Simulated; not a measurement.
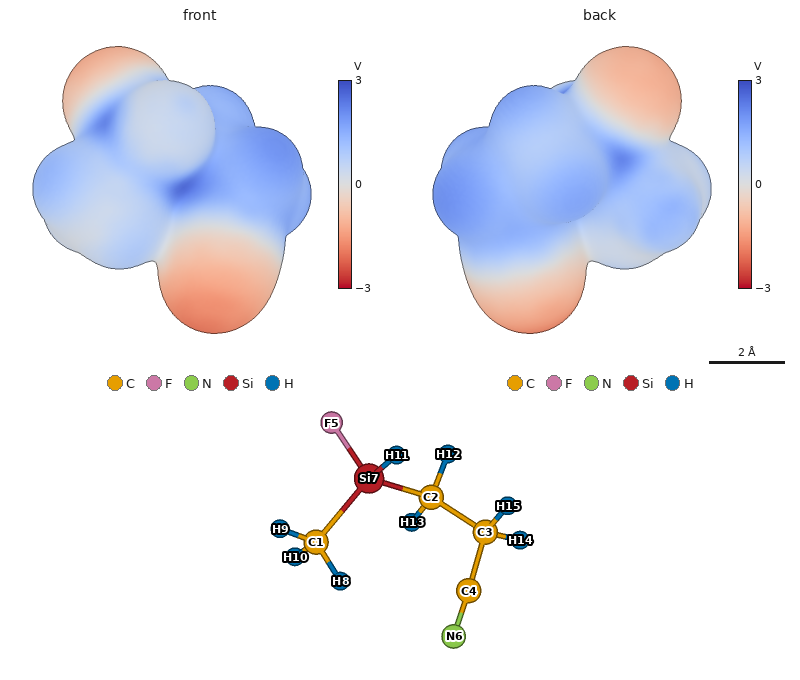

C4H8FNSi. The molecular electrostatic potential painted on the density surface at 0.004 e/bohr³, seen from the front and from behind; red is negative and blue positive. The bare structure is drawn below in the same view.

Geometry: PBE0-D3(BJ)/def2-SVP.

Theory: isolated molecule in a Gaussian basis; Kohn-Sham density functional theory, functional PBE0.

Input

```
crystal:
  periodic: [false, false, false]
  atoms:
    - {symbol: C, position_ang: [0.533716, 0.721513, -2.683243]}
    - {symbol: C, position_ang: [2.243976, 1.035549, -0.079938]}
    - {symbol: C, position_ang: [1.305707, 1.572010, 1.009044]}
    - {symbol: C, position_ang: [-0.094587, 1.226278, 0.784862]}
    - {symbol: F, position_ang: [3.290863, 1.404377, -2.658039]}
    - {symbol: "N", position_ang: [-1.195797, 0.945444, 0.564777]}
    - {symbol: Si, position_ang: [1.901385, 1.643228, -1.832151]}
    - {symbol: H, position_ang: [-0.412225, 0.838280, -2.131388]}
    - {symbol: H, position_ang: [0.388145, 1.091939, -3.709344]}
    - {symbol: H, position_ang: [0.767634, -0.353337, -2.734641]}
    - {symbol: H, position_ang: [1.658287, 3.116663, -1.798513]}
    - {symbol: H, position_ang: [3.275261, 1.336534, 0.168260]}
    - {symbol: H, position_ang: [2.235768, -0.067242, -0.077679]}
    - {symbol: H, position_ang: [1.591987, 1.189424, 2.002512]}
    - {symbol: H, position_ang: [1.369655, 2.671430, 1.071593]}
basis:
  gaussian: {orbitals: def2-SVPD}
hamiltonian: {xc: pbe0}
output: {forces: true, orbitals: {seedname: orbitals}}
```

Command:

```sh
dft run input.yaml --threads 4 --pin off --max-ram 7830MiB --events-out events.jsonl --progress --plain --runs-dir runs
```

Which sites attract a positive test charge, and which a negative one?

A positive charge is drawn to the negative regions and a negative charge to the positive ones. The most negative region (about −1.9 V, or −44 kcal/mol for a unit charge) lies over N6, the most positive (about +2.2 V, or +51 kcal/mol for a unit charge) over Si7. N6 is a likely acceptor of a hydrogen bond.

Run time: the run behind this (15 atoms in its input) took 5.1 s of wall time on 4 threads of Arm Neoverse V1. The host was shared, so the time is rough. The program was a development build.
